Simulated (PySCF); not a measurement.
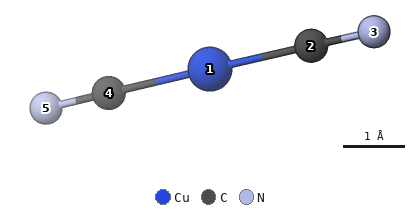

Fig. 1: The input geometry (ball-and-stick view, seen at a tilt; atoms are numbered from 1 in the order of the input). Sticks mark near contacts.

C2CuN2 (charge −1): energy and gradient calculation

The run: energy and gradient calculation of C2CuN2, charge −1. Method and program: MP2/def2-TZVP, RHF (PySCF 2.14.0).

The geometry comes from this level: GFN2-xTB. Figures and captions count atoms from 1; the log counts them from 0 in places.

The input (calc.py)
```python
# [Cu(CN)2]-
from pyscf import gto, mp

molecule = gto.M(
    atom='''
Cu     0.010431     0.010771    -0.000737
C      0.011263     0.020277     3.532371
N     -0.012170     0.022847     5.725870
C     -0.000302    -0.014815    -3.531974
N     -0.009203    -0.039117    -5.725530
''',
    max_memory=1860,
    charge=-1,
    unit='bohr',
    basis='def2-tzvp',
    verbose=4,
)

mf = molecule.RHF()
mf.conv_tol = 1e-10
mf.kernel()
if not mf.converged:
    mf = mf.newton().run(mf.mo_coeff, mf.mo_occ)

pt = mp.MP2(mf, frozen=9).run()
etot = pt.e_tot
print('Final energy', etot)
grad = pt.nuc_grad_method().kernel()
mf.analyze()
```

Hardware: 1 thread of Arm Neoverse V1, 24 GiB of memory available, shared host.

Command:
```bash
OMP_NUM_THREADS=1 python calc.py
```

What the program printed
```
PySCF version 2.14.0

[INPUT] num. atoms = 5
[INPUT] num. electrons = 56
[INPUT] charge = -1
[INPUT] spin (= nelec alpha-beta = 2S) = 0
[INPUT] symmetry False subgroup None
[INPUT] Mole.unit = bohr
[INPUT] Symbol           X                Y                Z      unit          X                Y                Z       unit  Magmom
[INPUT]  1 Cu     0.005519847487   0.005699767739  -0.000390003604 AA    0.010431000000   0.010771000000  -0.000737000000 Bohr   0.0
[INPUT]  2 C      0.005960122927   0.010730126306   1.869250233715 AA    0.011263000000   0.020277000000   3.532371000000 Bohr   0.0
[INPUT]  3 N     -0.006440086657   0.012090111738   3.029999916691 AA   -0.012170000000   0.022847000000   5.725870000000 Bohr   0.0
[INPUT]  4 C     -0.000159811518  -0.007839760380  -1.869040150362 AA   -0.000302000000  -0.014815000000  -3.531974000000 Bohr   0.0
[INPUT]  5 N     -0.004870017872  -0.020699824960  -3.029819996439 AA   -0.009203000000  -0.039117000000  -5.725530000000 Bohr   0.0

nuclear repulsion = 226.167784911344
number of shells = 59
number of NR pGTOs = 276
number of NR cGTOs = 169
basis = def2-tzvp
ecp = {}

******** <class 'pyscf.scf.hf.RHF'> ********
method = RHF
initial guess = minao
damping factor = 0
level_shift factor = 0
DIIS = <class 'pyscf.scf.diis.CDIIS'>
diis_start_cycle = 1
diis_space = 8
diis_damp = 0
SCF conv_tol = 1e-10
SCF conv_tol_grad = None
SCF max_cycles = 50
direct_scf = True
direct_scf_tol = 1e-13
Set gradient conv threshold to 1e-05
Initial guess from minao.
init E= -1823.5615378672
  HOMO = -0.280800539578507  LUMO = 0.0453794473083296  gap/eV = 8.87581
cycle= 1 E= -1823.53845460004  delta_E= 0.0231  |g|= 1.31  |ddm|= 2.42
  HOMO = -0.250079873975381  LUMO = 0.181844074993123  gap/eV = 11.75325
cycle= 2 E= -1823.4466988616  delta_E= 0.0918  |g|= 1.83  |ddm|= 1.07
  HOMO = -0.260158240413608  LUMO = 0.198077147623998  gap/eV = 12.46922
cycle= 3 E= -1823.72583615551  delta_E= -0.279  |g|= 0.0922  |ddm|= 0.562
  HOMO = -0.252410657678017  LUMO = 0.201832925371029  gap/eV = 12.36060
cycle= 4 E= -1823.72808844832  delta_E= -0.00225  |g|= 0.0579  |ddm|= 0.128
  HOMO = -0.255303784076571  LUMO = 0.200917098770432  gap/eV = 12.41440
cycle= 5 E= -1823.72904671911  delta_E= -0.000958  |g|= 0.023  |ddm|= 0.066
  HOMO = -0.255900478355665  LUMO = 0.201100209140293  gap/eV = 12.43562
cycle= 6 E= -1823.72921292935  delta_E= -0.000166  |g|= 0.00613  |ddm|= 0.0443
  HOMO = -0.254700668910795  LUMO = 0.201217696902162  gap/eV = 12.40617
cycle= 7 E= -1823.72924980042  delta_E= -3.69e-05  |g|= 0.00261  |ddm|= 0.0253
  HOMO = -0.254164249406792  LUMO = 0.201315693243416  gap/eV = 12.39424
cycle= 8 E= -1823.72925412033  delta_E= -4.32e-06  |g|= 0.000949  |ddm|= 0.00709
  HOMO = -0.254126506432291  LUMO = 0.201324375721036  gap/eV = 12.39345
cycle= 9 E= -1823.72925451001  delta_E= -3.9e-07  |g|= 0.000176  |ddm|= 0.00164
  HOMO = -0.254083845285212  LUMO = 0.201326136698164  gap/eV = 12.39234
cycle= 10 E= -1823.72925452554  delta_E= -1.55e-08  |g|= 3.5e-05  |ddm|= 0.000468
  HOMO = -0.254083789977476  LUMO = 0.201325539691602  gap/eV = 12.39232
cycle= 11 E= -1823.72925452589  delta_E= -3.43e-10  |g|= 9.51e-06  |ddm|= 7.18e-05
  HOMO = -0.254084358488097  LUMO = 0.20132548088452  gap/eV = 12.39233
cycle= 12 E= -1823.72925452591  delta_E= -2.73e-11  |g|= 4.04e-06  |ddm|= 1.05e-05
  HOMO = -0.254084335136435  LUMO = 0.201325456121033  gap/eV = 12.39233
```

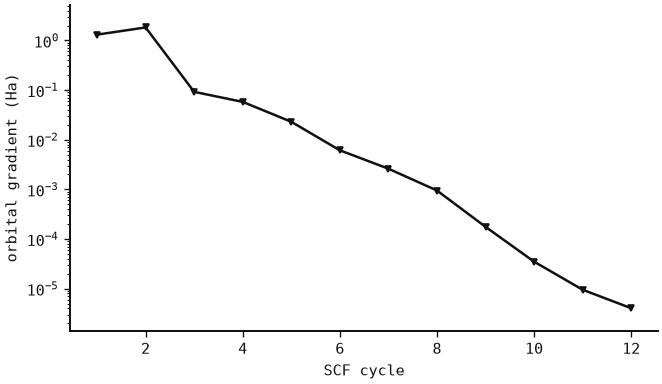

Fig. 2: Convergence of the self-consistent field: orbital gradient against the SCF cycle. The residual falls almost steadily, with no more than small rises.

```
Extra cycle  E= -1823.72925452591  delta_E= 6.37e-12  |g|= 3.47e-06  |ddm|= 6.71e-06
converged SCF energy = -1823.72925452591

******** <class 'pyscf.mp.mp2.RMP2'> ********
nocc = 19, nmo = 160
frozen orbitals 9
E(RMP2) = -1825.14070139235  E_corr = -1.41144686644434
E(SCS-RMP2) = -1825.04155727353  E_corr = -1.31230274761901
E_corr(same-spin) = -0.440115567824074
E_corr(oppo-spin) = -0.971331298620266
Final energy -1825.1407013923515
--------------- RMP2 gradients ---------------
         x                y                z
0 Cu    -0.0001088925     0.0001182456    -0.0001925461
1 C    -0.0000058886     0.0000272088     0.0458292655
2 N     0.0001465914    -0.0000601728    -0.0370270587
3 C    -0.0001651214    -0.0004233845    -0.0455511412
4 N     0.0001333111     0.0003381030     0.0369414805
----------------------------------------------
**** SCF Summaries ****
Total Energy =                       -1823.729254525907209
Nuclear Repulsion Energy =             226.167784911343659
One-electron Energy =                -3000.270696837829746
Two-electron Energy =                  950.373657400579077
Two-electron Coulomb Energy =         1039.815587809682256
DFT Exchange-Correlation Energy =      -89.441930409103179
HOMO-LUMO gap [eV] =                    12.392331627194592
**** MO energy ****
MO #1   energy= -328.667914842096  occ= 2
MO #2   energy= -40.7072765831863  occ= 2
MO #3   energy= -35.5050672723075  occ= 2
MO #4   energy= -35.5050672602717  occ= 2
MO #5   energy= -35.5037981026786  occ= 2
MO #6   energy= -15.3746923819427  occ= 2
MO #7   energy= -15.3746630731636  occ= 2
MO #8   energy= -11.0546776133423  occ= 2
MO #9   energy= -11.054653267061   occ= 2
MO #10  energy= -4.89186489389323  occ= 2
MO #11  energy= -3.2060008636362   occ= 2
MO #12  energy= -3.19861273727091  occ= 2
MO #13  energy= -3.19861261667597  occ= 2
MO #14  energy= -1.01891367450936  occ= 2
MO #15  energy= -1.01855163913917  occ= 2
MO #16  energy= -0.496192713352094 occ= 2
MO #17  energy= -0.439842627731117 occ= 2
MO #18  energy= -0.377705183675757 occ= 2
MO #19  energy= -0.377237334267406 occ= 2
MO #20  energy= -0.377236943713627 occ= 2
MO #21  energy= -0.363354964284219 occ= 2
MO #22  energy= -0.363354964277347 occ= 2
MO #23  energy= -0.32069272532155  occ= 2
MO #24  energy= -0.286762041088949 occ= 2
MO #25  energy= -0.286761480081733 occ= 2
MO #26  energy= -0.269047586744965 occ= 2
MO #27  energy= -0.269047095549171 occ= 2
MO #28  energy= -0.254084335136435 occ= 2
MO #29  energy= 0.201325456121033  occ= 0
MO #30  energy= 0.283418090542563  occ= 0
MO #31  energy= 0.28342005306049   occ= 0
MO #32  energy= 0.368489763918936  occ= 0
MO #33  energy= 0.374290041287027  occ= 0
MO #34  energy= 0.376641808982102  occ= 0
MO #35  energy= 0.376717828746027  occ= 0
MO #36  energy= 0.401341070916463  occ= 0
MO #37  energy= 0.401341071924714  occ= 0
MO #38  energy= 0.44157999488818   occ= 0
MO #39  energy= 0.521603307274421  occ= 0
MO #40  energy= 0.521611552093216  occ= 0
MO #41  energy= 0.541089235394768  occ= 0
MO #42  energy= 0.541109211793035  occ= 0
MO #43  energy= 0.544027649305565  occ= 0
MO #44  energy= 0.592185150330075  occ= 0
MO #45  energy= 0.601333567727605  occ= 0
MO #46  energy= 0.601430619034302  occ= 0
MO #47  energy= 0.657701386997829  occ= 0
MO #48  energy= 0.661417505898964  occ= 0
MO #49  energy= 0.701294796630822  occ= 0
MO #50  energy= 0.701375157677325  occ= 0
MO #51  energy= 0.778423210617747  occ= 0
MO #52  energy= 0.778438442959113  occ= 0
MO #53  energy= 0.832270123387431  occ= 0
MO #54  energy= 0.869443155366998  occ= 0
MO #55  energy= 0.869465349294852  occ= 0
MO #56  energy= 0.903788509822625  occ= 0
MO #57  energy= 0.960812991686538  occ= 0
MO #58  energy= 1.00992973679048   occ= 0
MO #59  energy= 1.00992975926479   occ= 0
MO #60  energy= 1.01892256647106   occ= 0
MO #61  energy= 1.06206143214969   occ= 0
MO #62  energy= 1.06206143487025   occ= 0
MO #63  energy= 1.24645523680408   occ= 0
MO #64  energy= 1.25156125980336   occ= 0
MO #65  energy= 1.25307670258637   occ= 0
MO #66  energy= 1.25307780394549   occ= 0
MO #67  energy= 1.25648930549465   occ= 0
MO #68  energy= 1.25665786719655   occ= 0
MO #69  energy= 1.3779384932369    occ= 0
MO #70  energy= 1.37803199000034   occ= 0
MO #71  energy= 1.60238640701671   occ= 0
MO #72  energy= 1.60947895796256   occ= 0
MO #73  energy= 1.60947896177848   occ= 0
MO #74  energy= 1.63441633087951   occ= 0
MO #75  energy= 1.64501046793618   occ= 0
MO #76  energy= 1.6450104726186    occ= 0
MO #77  energy= 1.76038438863923   occ= 0
MO #78  energy= 1.76072844283013   occ= 0
MO #79  energy= 1.76932665760254   occ= 0
MO #80  energy= 1.81403802231097   occ= 0
MO #81  energy= 1.89247235296943   occ= 0
MO #82  energy= 1.8924788570809    occ= 0
MO #83  energy= 1.92521862252709   occ= 0
MO #84  energy= 1.92522671092555   occ= 0
MO #85  energy= 1.94072289795329   occ= 0
MO #86  energy= 1.98130884566675   occ= 0
MO #87  energy= 1.98141846168938   occ= 0
MO #88  energy= 2.07663103356377   occ= 0
MO #89  energy= 2.30657447892682   occ= 0
MO #90  energy= 2.30659271521356   occ= 0
MO #91  energy= 2.35212306992436   occ= 0
MO #92  energy= 2.50194709479759   occ= 0
MO #93  energy= 2.7640201677961    occ= 0
MO #94  energy= 2.81012394165857   occ= 0
MO #95  energy= 2.81181625498791   occ= 0
MO #96  energy= 2.81432982563216   occ= 0
MO #97  energy= 2.9019403629442    occ= 0
MO #98  energy= 2.90200292004798   occ= 0
MO #99  energy= 3.03877555261099   occ= 0
MO #100 energy= 3.03884296106109   occ= 0
MO #101 energy= 3.13240622302751   occ= 0
MO #102 energy= 3.1504517899657    occ= 0
MO #103 energy= 3.15045178996628   occ= 0
MO #104 energy= 3.15049157460207   occ= 0
MO #105 energy= 3.1504915746133    occ= 0
MO #106 energy= 3.26166223869812   occ= 0
MO #107 energy= 3.26166227147338   occ= 0
MO #108 energy= 3.30052147814007   occ= 0
MO #109 energy= 3.30052151053073   occ= 0
MO #110 energy= 3.5088796753393    occ= 0
MO #111 energy= 3.50891555271709   occ= 0
MO #112 energy= 3.50981072090255   occ= 0
MO #113 energy= 3.50981826917983   occ= 0
MO #114 energy= 3.542126652982     occ= 0
MO #115 energy= 3.54212666925795   occ= 0
MO #116 energy= 3.59388356420639   occ= 0
MO #117 energy= 3.59771435134533   occ= 0
MO #118 energy= 3.59804077767694   occ= 0
MO #119 energy= 3.59969433552906   occ= 0
MO #120 energy= 3.71655111186784   occ= 0
MO #121 energy= 3.85478595877986   occ= 0
MO #122 energy= 3.85489705385609   occ= 0
MO #123 energy= 3.90578672344804   occ= 0
MO #124 energy= 3.9058641275459    occ= 0
MO #125 energy= 3.96693482268007   occ= 0
MO #126 energy= 4.05337043703715   occ= 0
MO #127 energy= 4.33626918334535   occ= 0
MO #128 energy= 4.36747037764758   occ= 0
MO #129 energy= 4.36747038146471   occ= 0
MO #130 energy= 4.49952716927578   occ= 0
MO #131 energy= 4.52603269160307   occ= 0
MO #132 energy= 4.52603269160308   occ= 0
MO #133 energy= 4.5260644660359    occ= 0
MO #134 energy= 4.52606446603599   occ= 0
MO #135 energy= 4.58072277057715   occ= 0
MO #136 energy= 4.58076945972118   occ= 0
MO #137 energy= 4.81987124239711   occ= 0
MO #138 energy= 5.0425042627028    occ= 0
MO #139 energy= 5.0425042647996    occ= 0
MO #140 energy= 5.05577283307423   occ= 0
MO #141 energy= 5.05577283621173   occ= 0
MO #142 energy= 5.19179615512342   occ= 0
MO #143 energy= 5.19179615964882   occ= 0
MO #144 energy= 5.19485842627337   occ= 0
MO #145 energy= 5.19485842758684   occ= 0
MO #146 energy= 5.36409187545607   occ= 0
MO #147 energy= 5.50074724858514   occ= 0
MO #148 energy= 5.50090543402079   occ= 0
MO #149 energy= 5.60500210921943   occ= 0
MO #150 energy= 5.60501653764673   occ= 0
MO #151 energy= 5.97134132175029   occ= 0
MO #152 energy= 6.01772409873977   occ= 0
MO #153 energy= 6.01776251782837   occ= 0
MO #154 energy= 6.09564348084445   occ= 0
MO #155 energy= 6.09568425327549   occ= 0
MO #156 energy= 6.18508313747121   occ= 0
MO #157 energy= 6.43872259462729   occ= 0
MO #158 energy= 6.45857938042404   occ= 0
MO #159 energy= 6.47724806372857   occ= 0
MO #160 energy= 6.47724806372868   occ= 0
MO #161 energy= 6.48183199823013   occ= 0
MO #162 energy= 6.4818319995909    occ= 0
MO #163 energy= 6.60089126854283   occ= 0
MO #164 energy= 6.600954188735     occ= 0
MO #165 energy= 6.90697088194358   occ= 0
MO #166 energy= 23.7297120135297   occ= 0
MO #167 energy= 24.2521974431431   occ= 0
MO #168 energy= 33.5082078936642   occ= 0
MO #169 energy= 33.5747564156299   occ= 0
 ** Mulliken pop on meta-lowdin orthogonal AOs  **
 ** Mulliken pop  **
pop of  0 Cu 1s           1.99999
pop of  0 Cu 2s           1.99988
pop of  0 Cu 3s           1.99929
pop of  0 Cu 4s           0.71149
pop of  0 Cu 5s           0.00418
pop of  0 Cu 6s           0.00075
pop of  0 Cu 2px          1.99999
pop of  0 Cu 2py          1.99999
pop of  0 Cu 2pz          1.99999
pop of  0 Cu 3px          1.99969
pop of  0 Cu 3py          1.99969
pop of  0 Cu 3pz          1.99987
pop of  0 Cu 4px          0.00054
pop of  0 Cu 4py          0.00054
pop of  0 Cu 4pz          0.00850
pop of  0 Cu 5px          0.00019
pop of  0 Cu 5py          0.00019
pop of  0 Cu 5pz          0.00057
pop of  0 Cu 3dxy         1.99990
pop of  0 Cu 3dyz         1.97843
pop of  0 Cu 3dz^2        1.85980
pop of  0 Cu 3dxz         1.97844
pop of  0 Cu 3dx2-y2      1.99990
pop of  0 Cu 4dxy         0.00000
pop of  0 Cu 4dyz         0.00013
pop of  0 Cu 4dz^2        0.00069
pop of  0 Cu 4dxz         0.00013
pop of  0 Cu 4dx2-y2      0.00000
pop of  0 Cu 5dxy         0.00001
pop of  0 Cu 5dyz         0.00001
pop of  0 Cu 5dz^2        0.00069
pop of  0 Cu 5dxz         0.00001
pop of  0 Cu 5dx2-y2      0.00001
pop of  0 Cu 6dxy         0.00006
pop of  0 Cu 6dyz         0.00096
pop of  0 Cu 6dz^2        0.00474
pop of  0 Cu 6dxz         0.00096
pop of  0 Cu 6dx2-y2      0.00006
pop of  0 Cu 4f-3         0.00000
pop of  0 Cu 4f-2         0.00000
pop of  0 Cu 4f-1         0.00000
pop of  0 Cu 4f+0         0.00002
pop of  0 Cu 4f+1         0.00000
pop of  0 Cu 4f+2         0.00000
pop of  0 Cu 4f+3         0.00000
pop of  1 C 1s            1.99999
pop of  1 C 2s            1.32814
pop of  1 C 3s            0.02313
pop of  1 C 4s            0.00076
pop of  1 C 5s            0.00026
pop of  1 C 2px           0.86280
pop of  1 C 2py           0.86277
pop of  1 C 2pz           1.22414
pop of  1 C 3px           0.00214
pop of  1 C 3py           0.00214
pop of  1 C 3pz           0.01260
pop of  1 C 4px           0.00048
pop of  1 C 4py           0.00048
pop of  1 C 4pz           0.00243
pop of  1 C 3dxy          0.00001
pop of  1 C 3dyz          0.00374
pop of  1 C 3dz^2         0.00492
pop of  1 C 3dxz          0.00374
pop of  1 C 3dx2-y2       0.00001
pop of  1 C 4dxy          0.00000
pop of  1 C 4dyz          0.00021
pop of  1 C 4dz^2         0.00020
pop of  1 C 4dxz          0.00021
pop of  1 C 4dx2-y2       0.00000
pop of  1 C 4f-3          0.00000
pop of  1 C 4f-2          0.00000
pop of  1 C 4f-1          0.00034
pop of  1 C 4f+0          0.00211
pop of  1 C 4f+1          0.00034
pop of  1 C 4f+2          0.00000
pop of  1 C 4f+3          0.00000
pop of  2 N 1s            1.99999
pop of  2 N 2s            1.54873
pop of  2 N 3s            0.01969
pop of  2 N 4s            0.00096
pop of  2 N 5s            0.00009
pop of  2 N 2px           1.13354
pop of  2 N 2py           1.13351
pop of  2 N 2pz           1.52108
pop of  2 N 3px           0.00316
pop of  2 N 3py           0.00316
pop of  2 N 3pz           0.00286
pop of  2 N 4px           0.00008
pop of  2 N 4py           0.00008
pop of  2 N 4pz           0.00025
pop of  2 N 3dxy          0.00000
pop of  2 N 3dyz          0.00348
pop of  2 N 3dz^2         0.01098
pop of  2 N 3dxz          0.00348
pop of  2 N 3dx2-y2       0.00000
pop of  2 N 4dxy          0.00000
pop of  2 N 4dyz          0.00002
pop of  2 N 4dz^2         0.00032
pop of  2 N 4dxz          0.00002
pop of  2 N 4dx2-y2       0.00000
pop of  2 N 4f-3          0.00000
pop of  2 N 4f-2          0.00000
pop of  2 N 4f-1          0.00008
pop of  2 N 4f+0          0.00117
pop of  2 N 4f+1          0.00008
pop of  2 N 4f+2          0.00000
pop of  2 N 4f+3          0.00000
pop of  3 C 1s            1.99999
pop of  3 C 2s            1.32805
pop of  3 C 3s            0.02312
pop of  3 C 4s            0.00076
pop of  3 C 5s            0.00026
pop of  3 C 2px           0.86283
pop of  3 C 2py           0.86287
pop of  3 C 2pz           1.22407
pop of  3 C 3px           0.00214
pop of  3 C 3py           0.00215
pop of  3 C 3pz           0.01260
pop of  3 C 4px           0.00048
pop of  3 C 4py           0.00048
pop of  3 C 4pz           0.00243
pop of  3 C 3dxy          0.00001
pop of  3 C 3dyz          0.00374
pop of  3 C 3dz^2         0.00492
pop of  3 C 3dxz          0.00374
pop of  3 C 3dx2-y2       0.00001
pop of  3 C 4dxy          0.00000
pop of  3 C 4dyz          0.00021
pop of  3 C 4dz^2         0.00020
pop of  3 C 4dxz          0.00021
pop of  3 C 4dx2-y2       0.00000
pop of  3 C 4f-3          0.00000
pop of  3 C 4f-2          0.00000
pop of  3 C 4f-1          0.00034
pop of  3 C 4f+0          0.00211
pop of  3 C 4f+1          0.00034
pop of  3 C 4f+2          0.00000
pop of  3 C 4f+3          0.00000
pop of  4 N 1s            1.99999
pop of  4 N 2s            1.54876
pop of  4 N 3s            0.01968
pop of  4 N 4s            0.00096
pop of  4 N 5s            0.00009
pop of  4 N 2px           1.13350
pop of  4 N 2py           1.13354
pop of  4 N 2pz           1.52104
pop of  4 N 3px           0.00317
pop of  4 N 3py           0.00317
pop of  4 N 3pz           0.00286
pop of  4 N 4px           0.00008
pop of  4 N 4py           0.00008
pop of  4 N 4pz           0.00025
pop of  4 N 3dxy          0.00000
pop of  4 N 3dyz          0.00348
pop of  4 N 3dz^2         0.01098
pop of  4 N 3dxz          0.00348
pop of  4 N 3dx2-y2       0.00000
pop of  4 N 4dxy          0.00000
pop of  4 N 4dyz          0.00002
pop of  4 N 4dz^2         0.00032
pop of  4 N 4dxz          0.00002
pop of  4 N 4dx2-y2       0.00000
pop of  4 N 4f-3          0.00000
pop of  4 N 4f-2          0.00000
pop of  4 N 4f-1          0.00008
pop of  4 N 4f+0          0.00117
pop of  4 N 4f+1          0.00008
pop of  4 N 4f+2          0.00000
pop of  4 N 4f+3          0.00000
 ** Mulliken atomic charges  **
charge of    0Cu =      0.44973
charge of    1C =     -0.33810
charge of    2N =     -0.38680
charge of    3C =     -0.33806
charge of    4N =     -0.38677

WARN: System has nonzero charge -1; the dipole moment is origin-dependent.
Location of origin: [0. 0. 0.]

Dipole moment(X, Y, Z, Debye):  0.02492,  0.02407, -0.00121
```

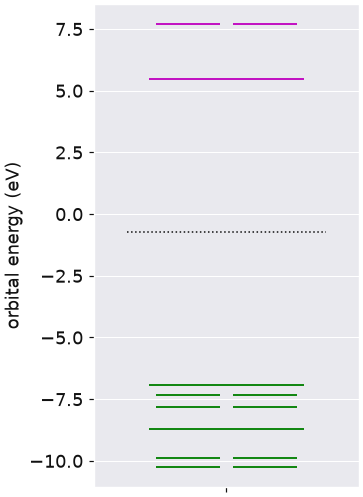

Fig. 3: Orbital energies near the frontier (SCF reference); the dotted line parts filled from empty levels, and levels within 0.02 eV of each other stand side by side. Highest filled −6.91 eV, lowest empty 5.48 eV, 12.39 eV apart.

Summary

| quantity | value |
| --- | --- |
| outcome | converged |
| total energy | −1825.140701 hartree |
| SCF energy | −1823.729255 hartree |
| correlation energy | −1.411447 hartree |
| basis functions | 169 |
| largest force | 2.357 eV/Å |
| HOMO of the SCF reference | −6.91 eV |
| LUMO of the SCF reference | 5.48 eV |
| wall time | 1.8 min |
| peak memory | 1.9 GiB |

Remarks

Further notes kept with the run: dipole of an ion depends on the origin.
